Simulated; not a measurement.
# NH3 on Nb(110), ontop start, 2x2 cell: photoemission fingerprints, part 2 of 4

Wanted: core-level shifts and unfolded surface bands for NH3 on Nb(110), ontop start, 2x2 cell.

DFT, PBE, plane-wave PAW, default files, scalar-relativistic.

So far: The starting structure; The clean face.

**2. The clean face (continued)**

The planar mean, electrostatic potential oscillates, so the rows of the table below give means over windows of 1 Å about each position, cut where the curve ends. Its maxima inside the range that stand out by 2 % of the span (Å: eV): 8.7: -0.996, 11.0: -0.981, 13.4: -2.06. Its minima: 7.5: -21.7, 9.8: -21.5, 12.2: -21.5, 14.4: -21.7.

From the Fermi level. The planar mean, electrostatic potential by z; means over each step:

| z (Å) | planar mean, electrostatic potential (eV) |
| --- | --- |
| 0 | 4.51 |
| 1 | 4.53 |
| 2 | 4.54 |
| 3 | 4.53 |
| 4 | 4.51 |
| 5 | 4.26 |
| 6 | 2.00 |
| 7 | -12.7 |
| 8 | -12.5 |
| 9 | -6.14 |
| 10 | -17.5 |
| 11 | -3.47 |
| 12 | -17.2 |
| 13 | -7.12 |
| 14 | -14.1 |
| 15 | -11.1 |
| 16 | 2.36 |
| 17 | 4.25 |
| 18 | 4.46 |
| 19 | 4.48 |
| 20 | 4.48 |
| 21 | 4.48 |

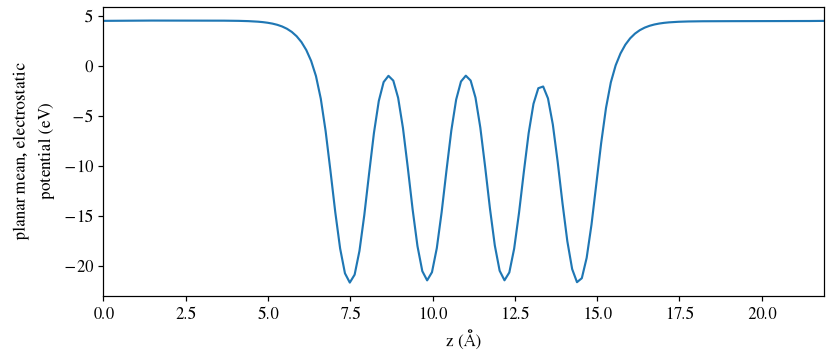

Planar mean, electrostatic potential, plotted against z.

The spectra weight each projected shell by its atomic cross section (Dirac–Hartree–Slater) and angular factor, for unpolarised light with the analyser at 54.7° from the beam. Broadening, on top of any smearing of the DOS itself: a Gaussian of 0.2 eV and a Lorentzian of 0.1 eV plus 0 times the binding energy (full widths), Fermi edge at 77 K. Each atom is damped by exp[−depth/(λ cos θ)], θ = 30° from the normal, λ from the universal curve. Curves are cut 10 eV under the photon energy, above any shell that the free atom's threshold puts out of reach, or at the lower edge of the window: 11.2 eV at 21.2 eV, 30 eV at 100 eV, 30 eV at 1486.7 eV and 30 eV at 8047.8 eV. Dipole terms alone, which is rough above 3 keV; no background, satellites or final-state effects.

How the area divides among the shells (%):

| shell | 21.2 eV | 100 eV | 1486.7 eV | 8047.8 eV |
| --- | --- | --- | --- | --- |
| Nb 5s | 0.1 | 5.7 | 2.7 | 9.9 |
| Nb 4p | 0.0 | 37.2 | 45.7 | 74.1 |
| Nb 4d | 99.9 | 56.9 | 51.5 | 15.7 |

The window's lower edge cuts through Nb 4p, so the shares at energies that reach it are artefacts of the cut.

Cross sections used, in Mb an electron:

| shell | 21.2 eV | 100 eV | 1486.7 eV | 8047.8 eV |
| --- | --- | --- | --- | --- |
| Nb 5s | 0.024 | 0.014 | 2.0e-4 | 7.0e-6 |
| Nb 4p | - | 0.070 | 0.0026 | 4.0e-5 |
| Nb 4d | 5.1 | 0.023 | 6.5e-4 | 1.8e-6 |

At the Fermi level the DOS is 5.20 states/eV a cell, and on the broadened curves Nb 4d holds 85 % of the total there.

**3. Relaxing the atoms**

System of this step: Nb16H3N. The cell holds 20 atoms: 3 H, 1 N and 16 Nb. Its edges and angles: a = 6.620 Å, b = 5.733 Å, c = 24.552 Å, α = 90.0°, β = 90.0°, γ = 54.7°. It derives from Nb. How the cell was made: adsorbate; added: NH3; site: ontop; coverage 0.25 monolayer; cell: 2x2; on one face. Regions: ad, 4 atoms (3 H and 1 N); L1, 4 atoms (4 Nb); L2, 4 atoms (4 Nb); L3, 4 atoms (4 Nb); rest, 4 atoms (4 Nb). Vacuum lies along c.

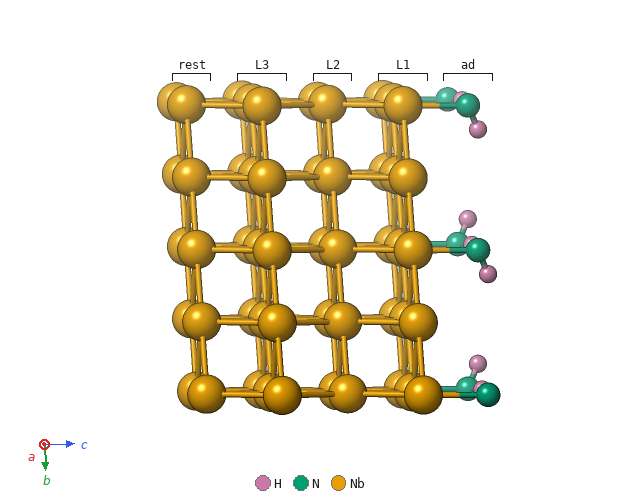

The cell of this step (hydrogen pink, nitrogen teal, niobium orange). 1×2×1 cells are drawn. Some periodic images of atoms are drawn too.

Levels and vacuum steps follow bond lengths, so the atoms are relaxed first. 8 atoms are held to stand for the bulk. A dipole correction cancels the field between unlike faces.

input.yaml reads:

```yaml
crystal:
  lattice:
    - [6.62, 0.0, 0.0]
    - [3.31, 4.6810468915, 0.0]
    - [0.0, 0.0, 24.5515703372]
  atoms:
    - { symbol: H, position: [0.143617187, 0.0, 0.694520558] }
    - { symbol: H, position: [0.845138777, 0.173038215, 0.694520558] }
    - { symbol: H, position: [0.018079485, 0.826961785, 0.694520558] }
    - { symbol: "N", position: [0.000891383, 0.0, 0.679042933] }
    - { symbol: Nb, position: [0.0, 0.0, 0.59147216] }
    - { symbol: Nb, position: [0.5, 0.0, 0.59147216] }
    - { symbol: Nb, position: [0.0, 0.5, 0.59147216] }
    - { symbol: Nb, position: [0.5, 0.5, 0.59147216] }
    - { symbol: Nb, position: [0.75, 0.5, 0.496141254] }
    - { symbol: Nb, position: [0.25, 0.5, 0.496141254] }
    - { symbol: Nb, position: [0.75, 0.0, 0.496141254] }
    - { symbol: Nb, position: [0.25, 0.0, 0.496141254] }
    - { symbol: Nb, position: [0.0, 0.0, 0.400810348] }
    - { symbol: Nb, position: [0.5, 0.0, 0.400810348] }
    - { symbol: Nb, position: [0.0, 0.5, 0.400810348] }
    - { symbol: Nb, position: [0.5, 0.5, 0.400810348] }
    - { symbol: Nb, position: [0.75, 0.5, 0.305479442] }
    - { symbol: Nb, position: [0.25, 0.5, 0.305479442] }
    - { symbol: Nb, position: [0.75, 0.0, 0.305479442] }
    - { symbol: Nb, position: [0.25, 0.0, 0.305479442] }
kpoints:
  mp_grid: { grid: [6, 6, 1] }
scf:
  occupations: { method: fermi_dirac, width: 0.05 }
  n_extra_bands: 16
hamiltonian:
  xc: pbe
  pseudopotentials: { kind: paw }
output:
  forces: true
  write_potential: true
  volumetric_format: []
efield:
  axis: 3
  dipole_correction: true
relax:
  f_tol: 0.03
  max_steps: 45
  constraints: [{ sites: [12, 13, 14, 15, 16, 17, 18, 19] }]
```

Launch:

```console
> dft run input.yaml --threads 4 --pin off --max-ram 20480MiB --backend cpu --events-out ev --progress --plain --runs-dir out
```

Numbers of over 12 decimals in the logs are rounded to 6 here.

Output:

```text
[...]
Crystal: 20 atoms, lattice volume = 760.817 Å³
Basis set: ecut = 420 eV, 14875 PW (Γ), exchange–correlation on 90×80×360 points (8 copies of the dense FFT grid, shifted against one another)
Bands: 124, of which v1, the nominal top of the filled ones, is band 108 counted from 1 (107 counted from 0)
Symmetry: 1 space group operations
[...]
k-points: 20 of 36 (time reversal used)
[...]
SCF iter   1: F=—  HF=-73261.797270 eV  |F-HF|=—  |Δ(HF+E_count)|=         —  Δρ=8.57e-3  dr2=1.16e1  ethr=1.77e-3  p=0.324 e·Å  D=7.71e-2 V/Å  ΔV_dip=-1.89 eV  dr2_dipole=3.75e0  V_vac-E_F(+/−)=3.06/4.95 eV  ⟨swp⟩=11.4  Hψ=11223  notcnv=0  defer=1
[...]
SCF iter   6: F=-73261.473430 eV  HF=-73261.473433 eV  |F-HF|=3.73e-6  |Δ(HF+E_count)|=   6.58e-6  Δρ=3.13e-5  dr2=1.28e-5  ethr=1.04e-8  p=0.295 e·Å  D=7.03e-2 V/Å  ΔV_dip=-1.73 eV  dr2_dipole=6.12e-7  V_vac-E_F(+/−)=2.81/4.53 eV  ⟨swp⟩=13.4  Hψ=25087  notcnv=0
WARN: efield: at this solve's end the planar-averaged density reaches 1.04e-5 e/Å³ inside the ramp window [0.9093, 0.0907] (bound 1e-5 e/Å³), and -2.30e-6 e/Å³ on another of its planes; by the running means of the window's planes the mean density over a ramp is at most 1.04e-5 e/Å³, which is held to the bound (the quickstart, § The vacuum guard, A window that rings); the window's nearer edge stands 5.27 Å from this s [...]
SCF 1 converged in 6 iterations: F = -73261.473430 eV  dr2 = 1.28e-5
[...]
relax step   1: F+E_penalty+E_count = -73261.47342956 eV  Δ(F+E_penalty+E_count) = +0.000e0 eV  max|allowed force component| = 1.484e0 eV/Å  Δτ_max = 0.0000 Å  (6 SCF iters, dr2 threshold 2.25e-5 eV, accepted)
[...]
SCF iter   6: F=-73261.810907 eV  HF=-73261.810905 eV  |F-HF|=2.73e-6  |Δ(HF+E_count)|=   6.25e-5  Δρ=4.35e-5  dr2=1.76e-5  ethr=4.63e-8  p=0.352 e·Å  D=8.37e-2 V/Å  ΔV_dip=-2.06 eV  dr2_dipole=8.85e-7  V_vac-E_F(+/−)=2.49/4.55 eV  ⟨swp⟩=13.7  Hψ=24751  notcnv=0
[...]
SCF 2 converged in 6 iterations: F = -73261.810907 eV  dr2 = 1.76e-5
[...]
relax step   2: F+E_penalty+E_count = -73261.81090742 eV  Δ(F+E_penalty+E_count) = -3.375e-1 eV  max|allowed force component| = 5.946e-1 eV/Å  Δτ_max = 0.1949 Å  (6 SCF iters, dr2 threshold 1.00e-4 eV, accepted)
[...]
SCF iter   6: F=-73261.886718 eV  HF=-73261.886718 eV  |F-HF|=4.23e-7  |Δ(HF+E_count)|=   9.22e-6  Δρ=2.11e-5  dr2=4.74e-6  ethr=1.02e-8  p=0.341 e·Å  D=8.12e-2 V/Å  ΔV_dip=-1.99 eV  dr2_dipole=1.29e-7  V_vac-E_F(+/−)=2.55/4.55 eV  ⟨swp⟩=14.8  Hψ=26334  notcnv=0
SCF 3 converged in 6 iterations: F = -73261.886718 eV  dr2 = 4.74e-6
relax step   3: F+E_penalty+E_count = -73261.88671842 eV  Δ(F+E_penalty+E_count) = -7.581e-2 eV  max|allowed force component| = 1.806e-1 eV/Å  Δτ_max = 0.1741 Å  (6 SCF iters, dr2 threshold 2.21e-5 eV, accepted)
[...]
relax step   4: F+E_penalty+E_count = -73261.88973708 eV  Δ(F+E_penalty+E_count) = -3.019e-3 eV  max|allowed force component| = 4.525e-2 eV/Å  Δτ_max = 0.0308 Å  (6 SCF iters, dr2 threshold 3.01e-6 eV, accepted)
SCF iter   1: F=—  HF=-73261.892996 eV  |F-HF|=—  |Δ(HF+E_count)|=         —  Δρ=1.54e-3  dr2=9.39e-3  ethr=8.31e-5  p=0.342 e·Å  D=8.14e-2 V/Å  ΔV_dip=-2.00 eV  dr2_dipole=1.61e-5  V_vac-E_F(+/−)=2.55/4.54 eV  ⟨swp⟩=2.4  Hψ=4255  notcnv=0  defer=28
[...]
SCF iter   7: F=-73261.890929 eV  HF=-73261.890929 eV  |F-HF|=1.24e-8  |Δ(HF+E_count)|=   1.16e-7  Δρ=1.28e-6  dr2=1.91e-8  ethr=4.63e-11  p=0.344 e·Å  D=8.18e-2 V/Å  ΔV_dip=-2.01 eV  dr2_dipole=8.88e-12  V_vac-E_F(+/−)=2.54/4.54 eV  ⟨swp⟩=11.9  Hψ=18363  notcnv=0
SCF 5 converged in 7 iterations: F = -73261.890929 eV  dr2 = 1.91e-8
relax step   5: F+E_penalty+E_count = -73261.89092893 eV  Δ(F+E_penalty+E_count) = -1.192e-3 eV  max|allowed force component| = 1.485e-2 eV/Å  Δτ_max = 0.0246 Å  (7 SCF iters, accepted)
NSCF: frozen V_eff on 20 k-points
[...]
SCF converged after 7 iterations
Free energy (F): -73261.890929 eV
[...]
Internal energy: -73261.721877 eV  (E = F + TS)
E sigma→0 (E₀):  -73261.806403 eV
Entropy (-TS):   -0.169052 eV (-8.453 meV/atom)
Fermi energy:    4.934848 eV
Dipole field:    D = 0.081802 V/Å  (p = 0.343938 e·Å, saw-weighted, corrected)
Work function:   Φ+ = 2.5363 eV   Φ− = 4.5445 eV
[...]
--- Forces (eV/Å), atoms counted from 1 ---
  atom   1  H      0.00304108     0.00001736    -0.00166100
  atom   2  H      0.00399964    -0.00180624     0.00183882
  atom   3  H      0.00404572     0.00192610     0.00181786
  atom   4  N     -0.01485177    -0.00013668     0.00638493
  atom   5  Nb    -0.00010022     0.00001283    -0.00351510
  atom   6  Nb    -0.00271919    -0.00003761    -0.00327435
  atom   7  Nb    -0.00116822    -0.00335528     0.00211601
  atom   8  Nb    -0.00112362     0.00330874     0.00210398
  atom   9  Nb     0.00410194     0.00011485    -0.00115045
  atom  10  Nb     0.00409719    -0.00008496    -0.00113168
  atom  11  Nb    -0.00783517     0.00002650    -0.00105279
  atom  12  Nb    -0.00430770     0.00002551    -0.00014237
  atom  13  Nb    -0.00079379     0.00000064    -0.33174285
  atom  14  Nb     0.00617853    -0.00000278    -0.56919592
  atom  15  Nb     0.00512847    -0.00181952    -0.39723387
  atom  16  Nb     0.00513753     0.00181040    -0.39723230
  atom  17  Nb    -0.00099930    -0.05892397     0.40282325
  atom  18  Nb    -0.00100015     0.05892512     0.40282147
  atom  19  Nb    -0.04735566    -0.00000073     0.44637799
  atom  20  Nb     0.04655328    -0.00000116     0.44101299
  max |Σ_I F_I| component: 3.54e-5 eV/Å
--- Band table (eV; the first three rows and the last of 20) ---
  k-point 0: bands = [... 104 lower, 5.1142, 5.1163, 5.1419, 5.2634, 5.4742, 5.5373, 6.3720, 6.4494, ... 12 higher]
  k-point 1: bands = [... 104 lower, 5.0668, 5.0803, 5.2014, 5.2875, 5.2886, 5.3956, 5.7390, 5.7997, ... 12 higher]
  k-point 2: bands = [... 104 lower, 4.8118, 4.8667, 4.9898, 5.0985, 5.1040, 5.1731, 5.2130, 5.3462, ... 12 higher]
  k-point 19: bands = [... 104 lower, 4.5373, 4.5846, 4.6085, 4.6396, 4.6951, 4.7107, 5.0152, 5.1459, ... 12 higher]
--- Relaxed structure (5 steps of the walk, 5 accepted, 0 SCFs on fresh bases) ---
  F+E_penalty+E_count = -73261.89092893 eV   max|allowed force component| = 1.485e-2 eV/Å
  atoms:
    - { symbol: H, position: [0.148150, -5.859315344912759e-5, 0.705701] }
    - { symbol: H, position: [0.840613, 0.177866, 0.705716] }
    - { symbol: H, position: [0.018382, 0.822187, 0.705715] }
    - { symbol: N, position: [0.00268222, -1.014773534698595e-6, 0.691569] }
    - { symbol: Nb, position: [0.000762039, 4.859574200559744e-7, 0.595574] }
    - { symbol: Nb, position: [0.501466, 1.0310416088507613e-6, 0.586199] }
    - { symbol: Nb, position: [0.0011329, 0.499645, 0.586212] }
    - { symbol: Nb, position: [0.500775, 0.500360, 0.586212] }
    - { symbol: Nb, position: [0.752711, 0.495435, 0.495893] }
    - { symbol: Nb, position: [0.248146, 0.504565, 0.495893] }
    - { symbol: Nb, position: [0.748649, -3.018808267889964e-7, 0.496455] }
    - { symbol: Nb, position: [0.252356, -2.7440831222347095e-7, 0.496498] }
    - { symbol: Nb, position: [0.0, 0.0, 0.400810348] }
    - { symbol: Nb, position: [0.5, 0.0, 0.400810348] }
    - { symbol: Nb, position: [0.0, 0.5, 0.400810348] }
    - { symbol: Nb, position: [0.500000, 0.5, 0.400810348] }
    - { symbol: Nb, position: [0.75, 0.5, 0.305479442] }
    - { symbol: Nb, position: [0.25, 0.5, 0.305479442] }
    - { symbol: Nb, position: [0.750000, 0.0, 0.305479442] }
    - { symbol: Nb, position: [0.25, 0.0, 0.305479442] }
```

Elapsed: 5.5 min, on 4 threads of Arm Neoverse V1, shared host; peak memory 2.7 GiB; 22 min of CPU time.

Step by step:

| step | energy less that of the first step (eV) | largest force component (eV/Å) |
| --- | --- | --- |
| 1 | 0.0000 | 1.4836 |
| 2 | -0.3375 | 0.5946 |
| 3 | -0.4133 | 0.1806 |
| 4 | -0.4163 | 0.0453 |
| 5 | -0.4175 | 0.0149 |

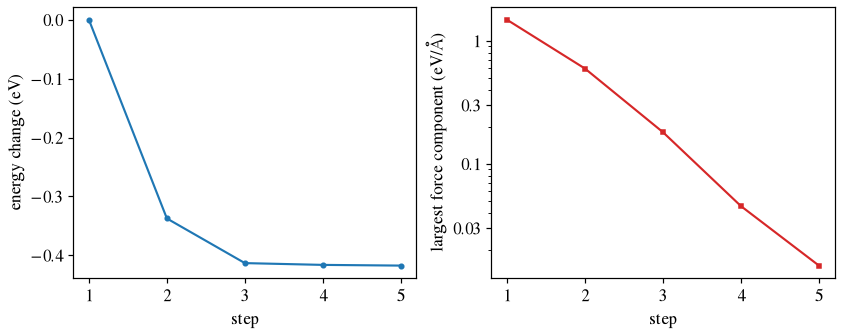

Energy and largest force along the relaxation.

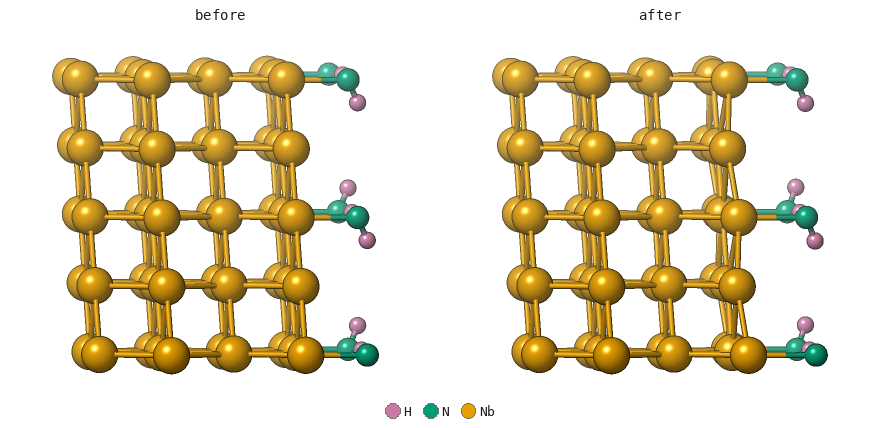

Before and after, at one scale.

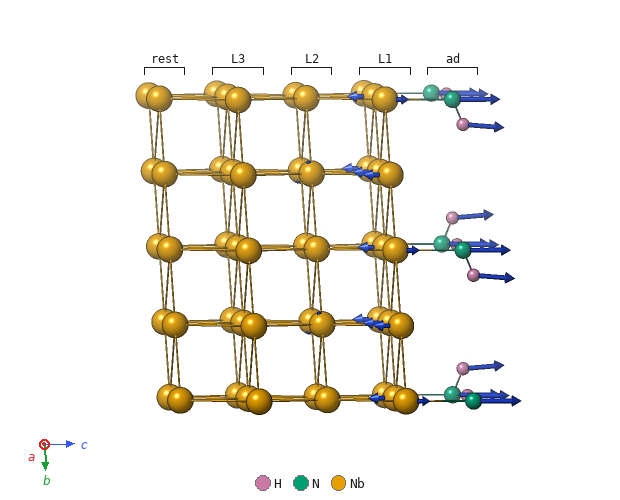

Displacements in the relaxation, exaggerated; the longest in the cell stands for 0.31 Å. 1×2×1 cells are drawn. Some periodic images of atoms are drawn too.

The atoms that moved most (Å):

| atom | dx | dy | dz | length |
| --- | --- | --- | --- | --- |
| N4 | 0.012 | 0.000 | 0.308 | 0.308 |
| H2 | -0.014 | 0.023 | 0.275 | 0.276 |
| H1 | 0.030 | 0.000 | 0.274 | 0.276 |
| H3 | -0.014 | -0.022 | 0.275 | 0.276 |
| Nb6 | 0.010 | 0.000 | -0.129 | 0.130 |
| Nb7 | 0.006 | -0.002 | -0.129 | 0.129 |
| Nb8 | 0.006 | 0.002 | -0.129 | 0.129 |
| Nb5 | 0.005 | 0.000 | 0.101 | 0.101 |

The relaxed structure:

```cif
data_structure
_symmetry_space_group_name_H-M 'P 1'
_symmetry_Int_Tables_number 1
_cell_length_a 6.6200
_cell_length_b 5.7331
_cell_length_c 24.5516
_cell_angle_alpha 90.000
_cell_angle_beta 90.000
_cell_angle_gamma 54.736
_cell_volume 760.82
loop_
_atom_site_label
_atom_site_type_symbol
_atom_site_fract_x
_atom_site_fract_y
_atom_site_fract_z
_atom_site_occupancy
H1 H 0.14815 0.99994 0.70570 1
H2 H 0.84061 0.17787 0.70572 1
H3 H 0.01838 0.82219 0.70572 1
N4 N 0.00268 0.00000 0.69157 1
Nb5 Nb 0.00076 0.00000 0.59557 1
Nb6 Nb 0.50147 0.00000 0.58620 1
Nb7 Nb 0.00113 0.49964 0.58621 1
Nb8 Nb 0.50077 0.50036 0.58621 1
Nb9 Nb 0.75271 0.49544 0.49589 1
Nb10 Nb 0.24815 0.50456 0.49589 1
Nb11 Nb 0.74865 0.00000 0.49646 1
Nb12 Nb 0.25236 0.00000 0.49650 1
Nb13 Nb 0.00000 0.00000 0.40081 1
Nb14 Nb 0.50000 0.00000 0.40081 1
Nb15 Nb 0.00000 0.50000 0.40081 1
Nb16 Nb 0.50000 0.50000 0.40081 1
Nb17 Nb 0.75000 0.50000 0.30548 1
Nb18 Nb 0.25000 0.50000 0.30548 1
Nb19 Nb 0.75000 0.00000 0.30548 1
Nb20 Nb 0.25000 0.00000 0.30548 1
```

This step gave:

```
free energy               : -73261.8909 eV
energy at zero smearing   : -73261.8064 eV
smearing term TS          : 0.1691 eV
Fermi energy              : 4.935 eV
symmetry operations       : 1
work function, upper face : 2.536 eV
work function, lower face : 4.544 eV
```

The relaxation ends 21 meV an atom lower, with a largest force component of 0.015 eV/Å on the free atoms. For the work function, upper face, step 2 gave 4.48 eV; this run, with 20 atoms, gives 2.54 eV (-43 %).

(Continued in part 3 of 4.)

[Logs are printed without paths, hosts, clocks, repeated set-up lines and the standing remarks that a program may print on its own settings, such as how far it seeks lower states.]

[Hosts, paths, dates, database ids (printed as entryN), source tags and the programs' standing remarks are cut or masked in the printed files.]

[Maps of the electrostatic potential energy from the program leave out the sawtooth potential of an applied field or a dipole correction, so their vacuum need not be flat; work functions include it.]
